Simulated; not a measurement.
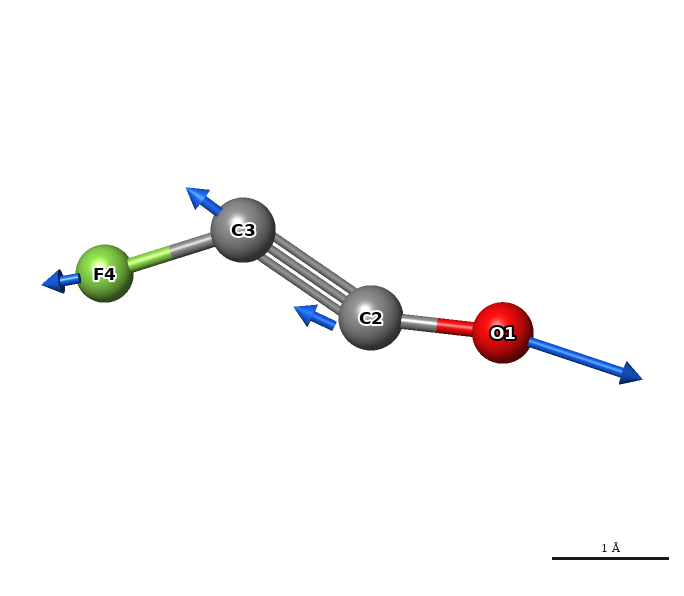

Arrows show the forces on the atoms, 0.5 Å of arrow for 1 eV/Å; forces under a tenth of the largest aren't drawn. The species is neutral and a spin doublet. Level of theory: PBE-D4/def2-TZVPP.

Q: On which atom is the force largest, and how large is it?

A: On O1: 2.08 eV/Å.

Q: Along which bond is the force strongest?

A: O1–C2, now 1.160 Å: the forces push its atoms apart, so a first step downhill lengthens it.

List the force components in the frame of the picture (x right, y up, z towards the viewer), in eV/Å.

```
atom     Fx     Fy     Fz
  O1   1.97  −0.66   0.15
  C2  −0.71   0.34  −0.02
  C3  −0.59   0.44   0.04
  F4  −0.67  −0.12  −0.16
```

Run time: the run behind this (4 atoms in its input) needed 2.9 s of wall time on 2 threads (processor not recorded). The program was a development build.
